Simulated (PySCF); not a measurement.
## C₂H₃N: NMR shielding calculation

C₂H₃N, computed with GIAO B3LYP/pcSseg-1 NMR shielding, non-relativistic, gas phase (PySCF 2.14.0).

The geometry comes from this level: GFN2-xTB, MD frame at 6300 fs, 500 K. Figures and captions count atoms from 1; the log counts them from 0 in places.

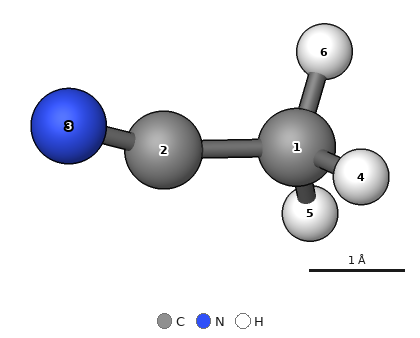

*The structure (ball-and-stick view, seen at a tilt; atoms are numbered from 1 in the order of the input).*

Bond lengths as drawn: C–C 1.47 Å, C–H 1.08 to 1.11 Å and C–N 1.16 Å.

Results in brief

```csv
quantity,value
outcome,converged
total energy,−132.740846 hartree
HOMO,−9.16 eV
LUMO,−0.01 eV
dipole moment,3.87 D
"isotropic shielding, C",59.1 to 176.6 ppm
"isotropic shielding, N",−61.3 ppm
"isotropic shielding, H",29.0 to 29.9 ppm
hardware,"1 CPU thread, shared host"
wall time,1.6 s
peak memory,0.37 GiB
```

Input file
```
{"job": {"kind": "nmr", "xc": "B3LYP", "basis": "pcSseg-1", "pop": false}, "charge": 0, "multiplicity": 1}
C     -4.520281    -5.701550     5.070679
C     -3.888756    -4.580956     4.365881
N     -3.721342    -3.621365     3.733207
H     -4.924779    -6.435413     4.393042
H     -3.770788    -6.223435     5.704075
H     -5.321238    -5.354745     5.760283
```

The first line tells a small driver script what to run in PySCF; the rest is the geometry in Å.

Launch command:
```bash
OMP_NUM_THREADS=1 python <driver script> task.json out
```

Log
```
coarse grid: 5096 points
cycle   1  E = -132.6716460302  dE =  1.973e-01  |g| = 4.236e-01  |ddm| = 2.138e+00
cycle   2  E = -132.4817299844  dE =  1.899e-01  |g| = 1.013e+00  |ddm| = 1.052e+00
cycle   3  E = -132.7151654232  dE = -2.334e-01  |g| = 9.297e-02  |ddm| = 7.103e-01
cycle   4  E = -132.7171731830  dE = -2.008e-03  |g| = 2.733e-02  |ddm| = 7.954e-02
cycle   5  E = -132.7173468059  dE = -1.736e-04  |g| = 5.395e-03  |ddm| = 2.140e-02
cycle   6  E = -132.7173537896  dE = -6.984e-06  |g| = 7.283e-04  |ddm| = 4.498e-03
final grid: 49528 points
cycle   7  E = -132.7408427806  dE = -9.043e-06  |g| = 3.549e-03  |ddm| = 9.312e-03
cycle   8  E = -132.7408414801  dE =  1.300e-06  |g| = 4.250e-03  |ddm| = 4.851e-03
cycle   9  E = -132.7408455504  dE = -4.070e-06  |g| = 1.258e-03  |ddm| = 2.844e-03
cycle  10  E = -132.7408458860  dE = -3.356e-07  |g| = 1.347e-04  |ddm| = 7.884e-04
cycle  11  E = -132.7408458896  dE = -3.600e-09  |g| = 3.662e-05  |ddm| = 1.031e-04
cycle  12  E = -132.7408458900  dE = -3.309e-10  |g| = 5.934e-06  |ddm| = 3.353e-05
```

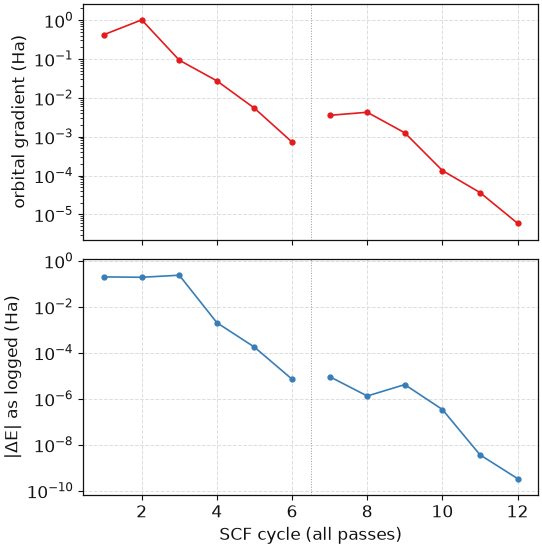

*Convergence of the self-consistent field: orbital gradient and size of the energy change against the SCF cycle. The dotted line marks the change from a coarse to the final integration grid.*

The first 6 cycles use a coarse grid, the final grid takes over at cycle 7, and the field converges after 12 cycles in all.

```
converged SCF energy = -132.7408458900

GIAO shielding tensors (ppm)
atom      isotropic    diamagn.    paramagn.     s11        s22        s33       span
  0 C      176.580     243.606     -67.026    167.110    169.956    192.675     25.564
  1 C       59.130     267.929    -208.799    -58.766    -54.528    290.683    349.449
  2 N      -61.273     344.621    -405.895   -256.184   -234.845    307.209    563.393
  3 H       29.902      25.659       4.243     25.623     28.018     36.067     10.444
  4 H       29.774      24.965       4.809     25.472     27.538     36.310     10.838
  5 H       28.988      20.160       8.829     24.740     27.198     35.027     10.287
```

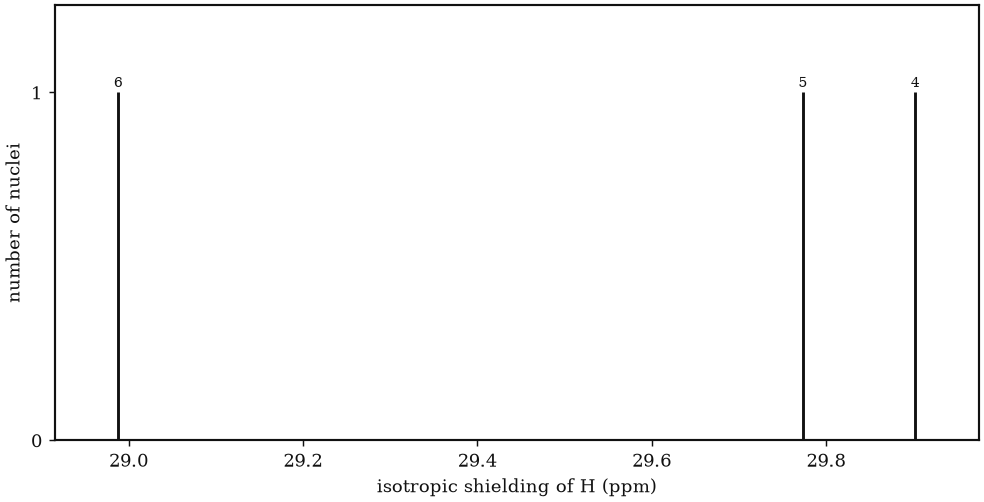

*Isotropic shieldings of the hydrogen nuclei in this fixed geometry, labelled by atom number; shielding grows to the right, so chemical shift grows to the left.*

The least shielded is H6 (29.0 ppm), the most shielded H4 (29.9 ppm).

Hardware used: one thread of Intel Xeon at 2.8 GHz. The machine was shared with other jobs.
